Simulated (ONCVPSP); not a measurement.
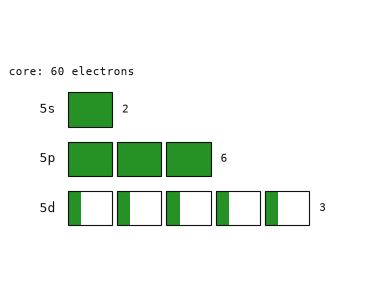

The valence shells of the reference configuration: a box for each of the 2l + 1 orbitals, shaded by the share of the shell that is filled, with the electron count at the right.

Pseudopotential generation for Ta (part 1 of 2)

Tantalum (Ta, Z = 73), core [Kr] 4d10 4f14, reference valence 5s2 5p6 5d3 (an ion of charge +2), valence charge 13. Computed at this level: ONCV potential, PBE, fully relativistic, made with ONCVPSP 4.0.1.

**Log (extracts)**
```
ONCVPSP  (Optimized Norm-Conservinng Vanderbilt PSeudopotential)
relativistic version 4.0.1

#   n    l    f        energy (Ha)
    1    0    2.00    -2.4730530D+03
    2    0    2.00    -4.2507869D+02
    2    1    6.00    -3.5953994D+02    -4.0622364D+02
    3    0    2.00    -9.7812794D+01
    3    1    6.00    -7.9393470D+01    -8.9443815D+01
    3    2   10.00    -6.3095484D+01    -6.5284224D+01
    4    0    2.00    -2.0397248D+01
    4    1    6.00    -1.4634707D+01    -1.6948635D+01
    4    2   10.00    -8.5487138D+00    -8.9737538D+00
    4    3   14.00    -1.4444139D+00    -1.5172664D+00
    5    0    2.00    -3.2475907D+00
    5    1    6.00    -1.9284507D+00    -2.2502006D+00
    5    2    3.00    -6.6244581D-01    -6.8817627D-01

Reference configufation results
  iterations    31
  all-electron total energy (Ha)   -1.56250340D+04

Begin loop to  construct optimized pseudo wave functions
and semi-local pseudopoentials for all angular momenta

Calculating optimized projector #   1

 for l=   0

    Fraction of norm inside rc  0.697079
    Optimizing pswf for qcut=   6.70 a_B^-1,  ecut=  22.45 Ha
    Residual kinetic energy error=  3.86D-03 Ha

    Energy error per electron        Cutoff
         Ha          eV             Ha
         0.01000     0.27211       19.86
         0.00100     0.02721       52.49
         0.00010     0.00272       76.73
         0.00001     0.00027      104.16

WARNING wellstate: negative energy specified for n= 6 l=  1
WARNING scattering state with energy  0.25000000
WARNING will be used for the first projector

   Wellstate for l =  1  n =  7 kap= -2
     eigenvalue =   0.2500
     asymptotic potential =   0.7500
     half-point radius =  4.9871

Calculating optimized projector #   1

 for l=   1

    Fraction of norm inside rc  0.916389
    Optimizing pswf for qcut=   6.00 a_B^-1,  ecut=  18.00 Ha
    Residual kinetic energy error=  1.69D-06 Ha

    Energy error per electron        Cutoff
         Ha          eV             Ha
         0.01000     0.27211        7.99
         0.00100     0.02721       10.23
         0.00010     0.00272       11.99
         0.00001     0.00027       13.85

Calculating optimized projector #   2

 for l=   1

    Fraction of norm inside rc  0.066619
    Optimizing pswf for qcut=   6.00 a_B^-1,  ecut=  18.00 Ha
    Residual kinetic energy error=  1.03D-05 Ha

    Energy error per electron        Cutoff
         Ha          eV             Ha
         0.01000     0.27211        6.55
         0.00100     0.02721        8.76
         0.00010     0.00272       11.15
         0.00001     0.00027       18.24

   Wellstate for l =  1  n =  7 kap=  1
     eigenvalue =  -0.6502

Calculating optimized projector #   1

 for l=   1

    Fraction of norm inside rc  0.949818
    Optimizing pswf for qcut=   6.00 a_B^-1,  ecut=  18.00 Ha
    Residual kinetic energy error=  8.73D-07 Ha

    Energy error per electron        Cutoff
         Ha          eV             Ha
         0.01000     0.27211        9.64
         0.00100     0.02721       12.38
         0.00010     0.00272       14.54
         0.00001     0.00027       16.28

Calculating optimized projector #   2

 for l=   1

    Fraction of norm inside rc  0.079706
    Optimizing pswf for qcut=   6.00 a_B^-1,  ecut=  18.00 Ha
    Residual kinetic energy error=  4.83D-06 Ha

    Energy error per electron        Cutoff
         Ha          eV             Ha
         0.01000     0.27211        7.81
         0.00100     0.02721       10.50
         0.00010     0.00272       12.74
         0.00001     0.00027       14.76

Calculating optimized projector #   1

 for l=   2

    Fraction of norm inside rc  0.712259
    Optimizing pswf for qcut=   7.01 a_B^-1,  ecut=  24.56 Ha
    Residual kinetic energy error=  1.01D-08 Ha

    Energy error per electron        Cutoff
         Ha          eV             Ha
         0.01000     0.27211        9.92
         0.00100     0.02721       13.39
         0.00010     0.00272       16.41
         0.00001     0.00027       18.95

Calculating optimized projector #   1

 for l=   2

    Fraction of norm inside rc  0.737746
    Optimizing pswf for qcut=   7.01 a_B^-1,  ecut=  24.56 Ha
    Residual kinetic energy error=  1.54D-08 Ha

    Energy error per electron        Cutoff
         Ha          eV             Ha
         0.01000     0.27211       10.38
         0.00100     0.02721       13.87
         0.00010     0.00272       16.88
         0.00001     0.00027       19.34

Construct Vanderbilt / Kleinmman-Bylander projectors

B matrix Hermiticity error, ll=  1  kap= -2
   1   2   -2.0792D-04

  Orthonormal projector coefficients  1.1696E+01  9.9174E-01

B matrix Hermiticity error, ll=  1  kap=  1
   1   2   -2.5616D-04

  Orthonormal projector coefficients  1.1732E+01  1.0319E+00

 Orthonormal scalar projector coefficients, l =  1
  1.1686E+01  1.0097E+00  1.7285E-02  1.6441E-04

 Orthonormal spin-orbit projector coefficients, l =  1
 -7.8337E-01  6.2129E-01  1.1358E-01 -2.4264E-03

 Orthonormal scalar projector coefficients, l =  2
  5.4332E+00  1.2450E-03

 Orthonormal spin-orbit projector coefficients, l =  2
 -1.0157E-01  4.4397E-02

Model core correction analysis
  based on d2Exc/dn_idn_j

d2excae - all-electron derivatives

   -2.353789D-02   -1.999759D-02   -8.988634D-03
   -1.999763D-02   -1.956197D-02   -1.214521D-02
   -8.988591D-03   -1.214509D-02   -1.716809D-02

d2excps - pseudofunction derivatives with no core correction

   -4.464927D-02   -3.568028D-02   -1.486971D-02
   -3.568152D-02   -3.212241D-02   -1.819990D-02
   -1.486985D-02   -1.819941D-02   -2.469634D-02

rms 2nd derivative error    1.199329E-02

rmatch, rhocmatch    0.9832    8.8878

Teter function model core charge with specified parameters

d2excps - pseudofunction derivatives with core correction

   -2.866052D-02   -2.388612D-02   -1.161982D-02
   -2.388625D-02   -2.265471D-02   -1.530015D-02
   -1.161954D-02   -1.529977D-02   -2.295121D-02

rms 2nd derivative error    3.847707E-03

Pseudoatom total energy  -58.066487

Diagnostic tests using Vanderbilt-Kleinman-Bylander pseudopotentials
  relativistic with J = L +/- 1/2 projectors

   l  kap   rcore       rmatch      e in        delta e    norm test   slope test

   0  -1   1.2564815   1.2946310  -3.2475907  -0.0000312   0.9999934   1.0000197

   1  -2   2.0035426   2.0643745  -1.9284507  -0.0000012   1.0001209   1.0001265
   1   1   2.0035426   2.0643745  -2.2502006   0.0000009   1.0001465   1.0001416
   1  -2   2.0035426   2.0643745   0.2500000   0.0000191   1.0002472   1.0002472
   1   1   2.0035426   2.0643745   0.2145625   0.0000211   1.0002080   1.0002080

   2  -3   2.3547459   2.4262411  -0.6624458  -0.0000020   0.9999980   1.0000132
   2   2   2.3547459   2.4262411  -0.6881763   0.0000007   1.0000012   0.9999964

Diagnostic tests using Vanderbilt-Kleinman-Bylander pseudopotentials
  relativistic with scalar and spin-orbit non-local projectors

   l  kap   rcore       rmatch      e in        delta e    norm test   slope test

   0  -1   1.2564815   1.2946310  -3.2475907  -0.0000312   0.9999934   1.0000197

   1  -2   2.0035426   2.0643745  -1.9284507  -0.0000017   1.0001204   1.0001258
   1   1   2.0035426   2.0643745  -2.2502006   0.0000007   1.0001461   1.0001410
   1  -2   2.0035426   2.0643745   0.2500000   0.0000168   1.0002483   1.0002483
   1   1   2.0035426   2.0643745   0.2145625   0.0000174   1.0002090   1.0002090

   2  -3   2.3547459   2.4262411  -0.6624458  -0.0001972   1.0001662   0.9995741
   2   2   2.3547459   2.4262411  -0.6881763  -0.0002121   1.0001924   0.9996032

Ghost test for J = L + 1/2

 Testing for bound ghosts
   n   l    E NL Schr. Eq   E Basis Diag.   E Cutoff

       0                       -8.269558     80.20  WARNING - GHOST(-)
   1   0       -3.247622       -3.247449     80.20

   2   1       -1.928452       -1.928451     98.97

   3   2       -0.662448       -0.662237     62.18

 Testing for highly-localized positive-energy ghosts
       l    <radius>/rc     E Basis Diag.   E Cutoff

       1        0.585000        3.796928     98.97  WARNING - GHOST(+)

Ghost test for J = L - 1/2

 Testing for bound ghosts
   n   l    E NL Schr. Eq   E Basis Diag.   E Cutoff

       0                       -8.269558     80.20  WARNING - GHOST(-)
   1   0       -3.247622       -3.247449     80.20

   2   1       -2.250200       -2.250199     98.97

   3   2       -0.688176       -0.688019     62.18

 Testing for highly-localized positive-energy ghosts
       l    <radius>/rc     E Basis Diag.   E Cutoff

       1        0.843550        5.190410     98.97  WARNING - GHOST(+)

Test configuration 0

   n   l kap    f        eae           eps        diff
   1   0  -1  2.0000-2473.05302545
   2   0  -1  2.0000 -425.07869424
   2   1  -2  4.0000 -359.53993809
   2   1   1  2.0000 -406.22363903
   3   0  -1  2.0000  -97.81279430
   3   1  -2  4.0000  -79.39346974
   3   1   1  2.0000  -89.44381489
   3   2  -3  6.0000  -63.09548357
   3   2   2  4.0000  -65.28422450
   4   0  -1  2.0000  -20.39724783
   4   1  -2  4.0000  -14.63470726
   4   1   1  2.0000  -16.94863456
   4   2  -3  6.0000   -8.54871382
   4   2   2  4.0000   -8.97375381
   4   3  -4  8.0000   -1.44441393
   4   3   3  6.0000   -1.51726637
   5   0  -1  2.0000   -3.24759071   -3.24762195   -3.12E-05
   5   1  -2  4.0000   -1.92845067   -1.92845185   -1.18E-06
   5   1   1  2.0000   -2.25020058   -2.25019966    9.13E-07
   5   2  -3  1.8000   -0.66244581   -0.66244782   -2.01E-06
   5   2   2  1.2000   -0.68817627   -0.68817553    7.41E-07

    Total energies and differences
      AE_ref= -1.56250340E+04  AE_tst= -1.56250340E+04  dif=  0.00E+00
      PS_ref= -5.80664867E+01  PS_tst= -5.80664867E+01  dif= -1.42E-14
      PSP excitation error=  1.42E-14

Test configuration 1

psatom_r: WARNING lschvkbb convergence error n,l,kap,iter=   2   0  -1


ea(ii),et,emin,emax -6.771487E-01 -7.448635E-01 -7.448635E-01 -7.448635E-01
run_config_r: WARNING for fully non-local PS atom,
 WARNING no output for configuration 2

Test configuration 2

psatom_r: WARNING lschvkbb convergence error n,l,kap,iter=   2   0  -1


ea(ii),et,emin,emax -6.771487E-01 -7.448635E-01 -7.448635E-01 -7.448635E-01
run_config_r: WARNING for fully non-local PS atom,
 WARNING no output for configuration 3

Test configuration 3

   n   l kap    f        eae           eps        diff
   1   0  -1  2.0000-2473.51717770
   2   0  -1  2.0000 -425.54473381
   2   1  -2  4.0000 -360.00602971
   2   1   1  2.0000 -406.68970690
   3   0  -1  2.0000  -98.27562708
   3   1  -2  4.0000  -79.85627462
   3   1   1  2.0000  -89.90680130
   3   2  -3  6.0000  -63.55885476
   3   2   2  4.0000  -65.74768735
   4   0  -1  2.0000  -20.85995526
   4   1  -2  4.0000  -15.09772628
   4   1   1  2.0000  -17.41142365
   4   2  -3  6.0000   -9.01204742
   4   2   2  4.0000   -9.43701201
   4   3  -4  8.0000   -1.90665379
   4   3   3  6.0000   -1.97962375
   5   0  -1  2.0000   -3.70561209   -3.70928859   -3.68E-03
   5   1  -2  4.0000   -2.37378584   -2.37690903   -3.12E-03
   5   1   1  2.0000   -2.70182939   -2.70513189   -3.30E-03
   5   2  -3  1.2000   -1.05753042   -1.05896715   -1.44E-03
   5   2   2  0.8000   -1.08768619   -1.08916933   -1.48E-03

    Total energies and differences
      AE_ref= -1.56250340E+04  AE_tst= -1.56241670E+04  dif=  8.67E-01
      PS_ref= -5.80664867E+01  PS_tst= -5.71989133E+01  dif=  8.68E-01
      PSP excitation error= -5.61E-04

Test configuration 4

psatom_r: WARNING lschvkbb convergence error n,l,kap,iter=   2   0  -1


ea(ii),et,emin,emax -6.771487E-01 -7.448635E-01 -7.448635E-01 -7.448635E-01

psatom_r: WARNING lschvkbb convergence error n,l,kap,iter=   2   0  -1


ea(ii),et,emin,emax -6.771487E-01 -7.448635E-01 -7.448635E-01 -7.448635E-01

psatom_r: WARNING lschvkbb convergence error n,l,kap,iter=   2   0  -1


ea(ii),et,emin,emax -6.771487E-01 -7.448635E-01 -7.448635E-01 -7.448635E-01

psatom_r: WARNING lschvkbb convergence error n,l,kap,iter=   2   0  -1


ea(ii),et,emin,emax -6.771487E-01 -7.448635E-01 -7.448635E-01 -7.448635E-01

psatom_r: WARNING lschvkbb convergence error n,l,kap,iter=   2   0  -1


ea(ii),et,emin,emax -6.771487E-01 -7.448635E-01 -7.448635E-01 -7.448635E-01

psatom_r: WARNING lschvkbb convergence error n,l,kap,iter=   2   0  -1


ea(ii),et,emin,emax -6.771487E-01 -7.448635E-01 -7.448635E-01 -7.448635E-01

psatom_r: WARNING lschvkbb convergence error n,l,kap,iter=   2   0  -1


ea(ii),et,emin,emax -6.771487E-01 -7.448635E-01 -7.448635E-01 -7.448635E-01

psatom_r: WARNING lschvkbb convergence error n,l,kap,iter=   2   0  -1


ea(ii),et,emin,emax -6.771487E-01 -7.448635E-01 -7.448635E-01 -7.448635E-01

psatom_r: WARNING lschvkbb convergence error n,l,kap,iter=   2   0  -1


ea(ii),et,emin,emax -6.771487E-01 -7.448635E-01 -7.448635E-01 -7.448635E-01

psatom_r: WARNING lschvkbb convergence error n,l,kap,iter=   2   0  -1


ea(ii),et,emin,emax -6.771487E-01 -7.448635E-01 -7.448635E-01 -7.448635E-01

psatom_r: WARNING lschvkbb convergence error n,l,kap,iter=   2   0  -1


ea(ii),et,emin,emax -6.771487E-01 -7.448635E-01 -7.448635E-01 -7.448635E-01

psatom_r: WARNING lschvkbb convergence error n,l,kap,iter=   2   0  -1


ea(ii),et,emin,emax -6.771487E-01 -7.448635E-01 -7.448635E-01 -7.448635E-01

psatom_r: WARNING lschvkbb convergence error n,l,kap,iter=   2   0  -1


ea(ii),et,emin,emax -6.771487E-01 -7.448635E-01 -7.448635E-01 -7.448635E-01

psatom_r: WARNING lschvkbb convergence error n,l,kap,iter=   2   0  -1


ea(ii),et,emin,emax -6.771487E-01 -7.448635E-01 -7.448635E-01 -7.448635E-01

psatom_r: WARNING lschvkbb convergence error n,l,kap,iter=   2   0  -1


ea(ii),et,emin,emax -6.771487E-01 -7.448635E-01 -7.448635E-01 -7.448635E-01

psatom_r: WARNING lschvkbb convergence error n,l,kap,iter=   2   0  -1


ea(ii),et,emin,emax -6.771487E-01 -7.448635E-01 -7.448635E-01 -7.448635E-01

psatom_r: WARNING lschvkbb convergence error n,l,kap,iter=   2   0  -1


ea(ii),et,emin,emax -6.771487E-01 -7.448635E-01 -7.448635E-01 -7.448635E-01

psatom_r: WARNING lschvkbb convergence error n,l,kap,iter=   2   0  -1


ea(ii),et,emin,emax -6.771487E-01 -7.448635E-01 -7.448635E-01 -7.448635E-01

psatom_r: WARNING lschvkbb convergence error n,l,kap,iter=   2   0  -1


ea(ii),et,emin,emax -6.771487E-01 -7.448635E-01 -7.448635E-01 -7.448635E-01

psatom_r: WARNING lschvkbb convergence error n,l,kap,iter=   2   0  -1


ea(ii),et,emin,emax -6.771487E-01 -7.448635E-01 -7.448635E-01 -7.448635E-01

psatom_r: WARNING lschvkbb convergence error n,l,kap,iter=   2   0  -1


ea(ii),et,emin,emax -6.771487E-01 -7.448635E-01 -7.448635E-01 -7.448635E-01

psatom_r: WARNING lschvkbb convergence error n,l,kap,iter=   2   0  -1


ea(ii),et,emin,emax -6.771487E-01 -7.448635E-01 -7.448635E-01 -7.448635E-01

psatom_r: WARNING lschvkbb convergence error n,l,kap,iter=   2   0  -1


ea(ii),et,emin,emax -6.771487E-01 -7.448635E-01 -7.448635E-01 -7.448635E-01

psatom_r: WARNING lschvkbb convergence error n,l,kap,iter=   2   0  -1


ea(ii),et,emin,emax -6.771487E-01 -7.448635E-01 -7.448635E-01 -7.448635E-01

psatom_r: WARNING lschvkbb convergence error n,l,kap,iter=   2   0  -1


ea(ii),et,emin,emax -6.771487E-01 -7.448635E-01 -7.448635E-01 -7.448635E-01

psatom_r: WARNING lschvkbb convergence error n,l,kap,iter=   2   0  -1


ea(ii),et,emin,emax -6.771487E-01 -7.448635E-01 -7.448635E-01 -7.448635E-01

psatom_r: WARNING lschvkbb convergence error n,l,kap,iter=   2   0  -1


ea(ii),et,emin,emax -6.771487E-01 -7.448635E-01 -7.448635E-01 -7.448635E-01

psatom_r: WARNING lschvkbb convergence error n,l,kap,iter=   2   0  -1


ea(ii),et,emin,emax -6.771487E-01 -7.448635E-01 -7.448635E-01 -7.448635E-01

psatom_r: WARNING lschvkbb convergence error n,l,kap,iter=   2   0  -1


ea(ii),et,emin,emax -6.771487E-01 -7.448635E-01 -7.448635E-01 -7.448635E-01

psatom_r: WARNING lschvkbb convergence error n,l,kap,iter=   2   0  -1


ea(ii),et,emin,emax -6.771487E-01 -7.448635E-01 -7.448635E-01 -7.448635E-01

psatom_r: WARNING lschvkbb convergence error n,l,kap,iter=   2   0  -1


ea(ii),et,emin,emax -6.771487E-01 -7.448635E-01 -7.448635E-01 -7.448635E-01

psatom_r: WARNING lschvkbb convergence error n,l,kap,iter=   2   0  -1

!
ea(ii),et,emin,emax -6.771487E-01 -7.448635E-01 -7.448635E-01 -7.448635E-01

psatom_r: WARNING lschvkbb convergence error n,l,kap,iter=   2   0  -1

"
ea(ii),et,emin,emax -6.771487E-01 -7.448635E-01 -7.448635E-01 -7.448635E-01

psatom_r: WARNING lschvkbb convergence error n,l,kap,iter=   2   0  -1

#
ea(ii),et,emin,emax -6.771487E-01 -7.448635E-01 -7.448635E-01 -7.448635E-01

psatom_r: WARNING lschvkbb convergence error n,l,kap,iter=   2   0  -1

$
ea(ii),et,emin,emax -6.771487E-01 -7.448635E-01 -7.448635E-01 -7.448635E-01

psatom_r: WARNING lschvkbb convergence error n,l,kap,iter=   2   0  -1

%
ea(ii),et,emin,emax -6.771487E-01 -7.448635E-01 -7.448635E-01 -7.448635E-01

psatom_r: WARNING lschvkbb convergence error n,l,kap,iter=   2   0  -1

&
ea(ii),et,emin,emax -6.771487E-01 -7.448635E-01 -7.448635E-01 -7.448635E-01

psatom_r: WARNING lschvkbb convergence error n,l,kap,iter=   2   0  -1

'
ea(ii),et,emin,emax -6.771487E-01 -7.448635E-01 -7.448635E-01 -7.448635E-01

psatom_r: WARNING lschvkbb convergence error n,l,kap,iter=   2   0  -1

(
ea(ii),et,emin,emax -6.771487E-01 -7.448635E-01 -7.448635E-01 -7.448635E-01

psatom_r: WARNING lschvkbb convergence error n,l,kap,iter=   2   0  -1

)
ea(ii),et,emin,emax -6.771487E-01 -7.448635E-01 -7.448635E-01 -7.448635E-01

psatom_r: WARNING lschvkbb convergence error n,l,kap,iter=   2   0  -1

*
ea(ii),et,emin,emax -6.771487E-01 -7.448635E-01 -7.448635E-01 -7.448635E-01

psatom_r: WARNING lschvkbb convergence error n,l,kap,iter=   2   0  -1

+
ea(ii),et,emin,emax -6.771487E-01 -7.448635E-01 -7.448635E-01 -7.448635E-01

psatom_r: WARNING lschvkbb convergence error n,l,kap,iter=   2   0  -1

,
ea(ii),et,emin,emax -6.771487E-01 -7.448635E-01 -7.448635E-01 -7.448635E-01

psatom_r: WARNING lschvkbb convergence error n,l,kap,iter=   2   0  -1

-
ea(ii),et,emin,emax -6.771487E-01 -7.448635E-01 -7.448635E-01 -7.448635E-01

psatom_r: WARNING lschvkbb convergence error n,l,kap,iter=   2   0  -1

.
ea(ii),et,emin,emax -6.771487E-01 -7.448635E-01 -7.448635E-01 -7.448635E-01

psatom_r: WARNING lschvkbb convergence error n,l,kap,iter=   2   0  -1

/
ea(ii),et,emin,emax -6.771487E-01 -7.448635E-01 -7.448635E-01 -7.448635E-01

psatom_r: WARNING lschvkbb convergence error n,l,kap,iter=   2   0  -1

0
ea(ii),et,emin,emax -6.771487E-01 -7.448635E-01 -7.448635E-01 -7.448635E-01

psatom_r: WARNING lschvkbb convergence error n,l,kap,iter=   2   0  -1

1
ea(ii),et,emin,emax -6.771487E-01 -7.448635E-01 -7.448635E-01 -7.448635E-01
```

(Continued in part 2.) Outcome of the run: generated, with a ghost state.

Run time: the ONCVPSP run behind this took 7.7 s on one thread (processor not recorded).
